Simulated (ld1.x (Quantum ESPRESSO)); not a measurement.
# Pseudopotential generation, with input and output: Eu

System: europium (Eu, Z = 63), core [Kr] 4d10 4f6, reference valence 5s2 5p6 5d0 6s0 6p0 (an ion of charge +3), valence charge 11.
Method: PAW potential, PBE, non-relativistic, made with ld1.x (Quantum ESPRESSO) 7.5.

### The input
```
 &input
   title='Eu', zed=63., rel=0, dft='PBE', iswitch=3,
   config='[Xe] 4f6 5d0 6s0 6p0',
   nld=3, rlderiv=3.60, eminld=-7.0, emaxld=5.0, deld=0.02
 /
 &inputp
   pseudotype=3, lpaw=.true., tm=.true., lloc=-1, rcloc=2.05,
   nlcc=.true., new_core_ps=.true., rcore=1.55,
   which_augfun='BESSEL', rmatch_augfun=1.60,
   file_pseudopw='Eu.UPF', file_wfcaegen='ae.wfc', file_wfcncgen='nc.wfc', file_beta='beta', file_chi='chi', file_wfcusgen='us.wfc'
 /
6
5S  1  0   2.00   0.00  2.30  2.50  0.0
6S  2  0   0.00   0.00  2.30  2.50  0.0
5P  2  1   6.00   0.00  2.00  2.25  0.0
6P  3  1   0.00   0.00  2.00  2.25  0.0
5D  3  2   0.00   0.00  2.95  3.30  0.0
5D  3  2   0.00  -1.35  2.95  3.30  0.0
 &test
   configts(1)='5s2 5p6 5d0 6s0 6p0'
 /
```

Hardware: 1 CPU thread, shared host.

Launched with:
```bash
ld1.x < Eu.in > Eu.out
```

### The program's output
```
     Program LD1 v.7.5
     --------------------------- All-electron run ----------------------------

     Eu

     atomic number is 63.00
     dft =PBE   lsd =0 sic =0 latt =0  beta=0.20 tr2=1.0E-14
     Exchange-correlation= PBE
                           (   1   4   3   4   0   0   0)
     mesh =1261 r(mesh) = 100.16965 a.u. xmin = -7.00 dx = 0.01250
     1 Ry =  13.60569312 eV

     n l     nl                  e(Ry)          e(Ha)          e(eV)
     1 0     1S 1( 2.00)     -3349.9325     -1674.9662    -45578.1531
     2 0     2S 1( 2.00)      -533.1655      -266.5827     -7254.0857
     2 1     2P 1( 6.00)      -506.8902      -253.4451     -6896.5927
     3 0     3S 1( 2.00)      -118.6869       -59.3435     -1614.8179
     3 1     3P 1( 6.00)      -107.0502       -53.5251     -1456.4919
     4 0     4S 1( 2.00)       -24.9916       -12.4958      -340.0283
     4 1     4P 1( 6.00)       -20.4718       -10.2359      -278.5336
     3 2     3D 1(10.00)       -85.3729       -42.6864     -1161.5573
     5 0     5S 1( 2.00)        -4.9127        -2.4563       -66.8406
     5 1     5P 1( 6.00)        -3.6655        -1.8328       -49.8720
     4 2     4D 1(10.00)       -12.4363        -6.2182      -169.2048
     4 3     4F 1( 6.00)        -2.7254        -1.3627       -37.0810
     5 2     5D 1( 0.00)        -1.8541        -0.9270       -25.2260
     6 0     6S 1( 0.00)        -1.5522        -0.7761       -21.1185
     6 1     6P 1( 0.00)        -1.2325        -0.6163       -16.7692

     final scf error:  1.0E-15 reached in  24 iterations

     Etot =  -20849.040864 Ry,  -10424.520432 Ha, -283665.651900 eV

     Ekin =   20842.786502 Ry,   10421.393251 Ha,  283580.556980 eV
     Encl =  -49333.769771 Ry,  -24666.884885 Ha, -671220.132100 eV
     Eh   =    8105.636275 Ry,    4052.818138 Ha,  110282.799727 eV
     Exc  =    -463.693871 Ry,    -231.846935 Ha,   -6308.876506 eV

     normalization and overlap integrals

     s(1S/1S) =  1.000000  <r> =   0.0241  <r2> =    0.0008  r(max) =   0.0159
     s(2S/2S) =  1.000000  <r> =   0.1026  <r2> =    0.0124  r(max) =   0.0880
     s(2P/2P) =  1.000000  <r> =   0.0871  <r2> =    0.0092  r(max) =   0.0685
     s(3S/3S) =  1.000000  <r> =   0.2655  <r2> =    0.0803  r(max) =   0.2452
     s(3P/3P) =  1.000000  <r> =   0.2552  <r2> =    0.0753  r(max) =   0.2304
     s(4S/4S) =  1.000000  <r> =   0.5992  <r2> =    0.4047  r(max) =   0.5595
     s(4P/4P) =  1.000000  <r> =   0.6138  <r2> =    0.4280  r(max) =   0.5666
     s(3D/3D) =  1.000000  <r> =   0.2269  <r2> =    0.0604  r(max) =   0.1839
     s(5S/5S) =  1.000000  <r> =   1.4313  <r2> =    2.2960  r(max) =   1.2929
     s(5P/5P) =  1.000000  <r> =   1.5884  <r2> =    2.8443  r(max) =   1.4111
     s(4D/4D) =  1.000000  <r> =   0.6510  <r2> =    0.4910  r(max) =   0.5737
     s(4F/4F) =  1.000000  <r> =   0.8401  <r2> =    0.9002  r(max) =   0.5737
     s(5D/5D) =  1.000000  <r> =   2.1497  <r2> =    5.2933  r(max) =   1.8119
     s(6S/6S) =  1.000000  <r> =   3.2803  <r2> =   11.9528  r(max) =   3.0629
     s(6P/6P) =  1.000000  <r> =   3.7316  <r2> =   15.5127  r(max) =   3.4707

     ------------------------ End of All-electron run ------------------------

     --------------------- Generating PAW atomic setup --------------------

      Generating local potential from pseudized AE potential:
      Matching radius rcloc =   2.0500

      Local pseudo, rcloc= 2.028 Estimated cut-off energy=     5.69 Ry

      Computing core charge for nlcc:

       r > 1.56 : true rho core
      Core charge pseudized with two Bessel functions
      Integrated core pseudo-charge :   5.93
      Wfc-us  5S rcutus= 2.477  Estimated cut-off energy=     9.25 Ry
      Wfc-us  6S rcutus= 2.477  Estimated cut-off energy=    18.97 Ry
      Wfc-us  5P rcutus= 2.241  Estimated cut-off energy=    16.76 Ry
      Wfc-us  6P rcutus= 2.241  Estimated cut-off energy=    30.34 Ry
      Wfc-us  5D rcutus= 3.260  Estimated cut-off energy=    11.35 Ry
      Wfc-us  5D rcutus= 3.260  Estimated cut-off energy=    18.13 Ry

     Required augmentation: BESSEL   radius:    1.600000
     Suggested rho cutoff for augmentation:  37.87 Ry

 %%%%%%%%%%%%%%%%%%%%%%%%%%%%%%%%%%%%%%%%%%%%%%%%%%%%%%%%%%%%%%%%%%%%%%%%%%%%%%
     Error in routine new_paw_hamiltonian (1):
     negative rho
 %%%%%%%%%%%%%%%%%%%%%%%%%%%%%%%%%%%%%%%%%%%%%%%%%%%%%%%%%%%%%%%%%%%%%%%%%%%%%%

     stopping ...
```

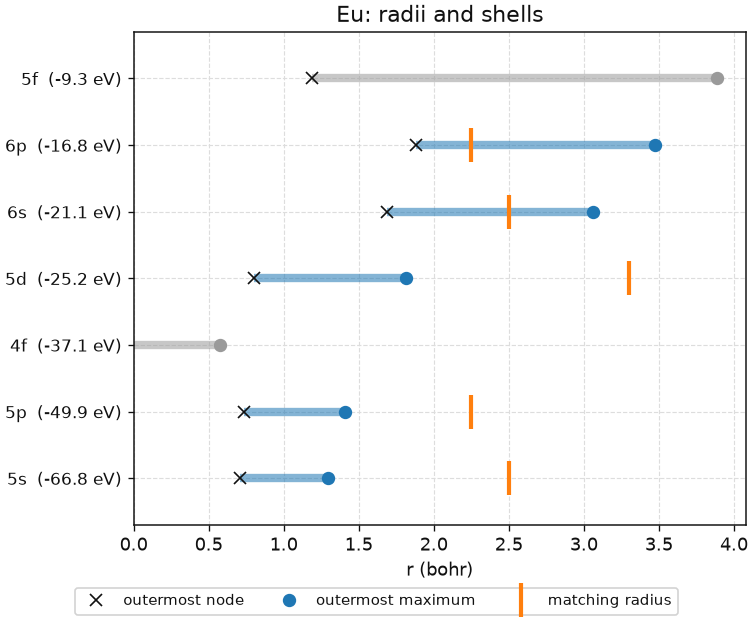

Outer shells of the all-electron reference atom: each bar runs from the outermost node (or the nucleus) to the outermost maximum of u(r); the tick is the radius chosen for the pseudo-wave. Shells without a tick have no pseudo-wave of their own. Levels, nodes and maxima are from ld1.x, non-relativistic.

- Radii against the shells: 5s: 2.50 bohr, outside the maximum; 5p: 2.25 bohr, outside the maximum; 5d: 3.30 bohr, outside the maximum; 6s: 2.50 bohr, between node and maximum; 6p: 2.25 bohr, between node and maximum.

### Outcome

- outcome: ended with an error
- wall time: 0.64 s

### Diagnosis

The generator stopped with the message “new_paw_hamiltonian: negative rho”. In words: the spherical valence density built from the smooth waves and the augmentation charge turned negative at some radius. The open f shell is frozen into the core, so the potential fits one valence alone and carries no f magnetism.
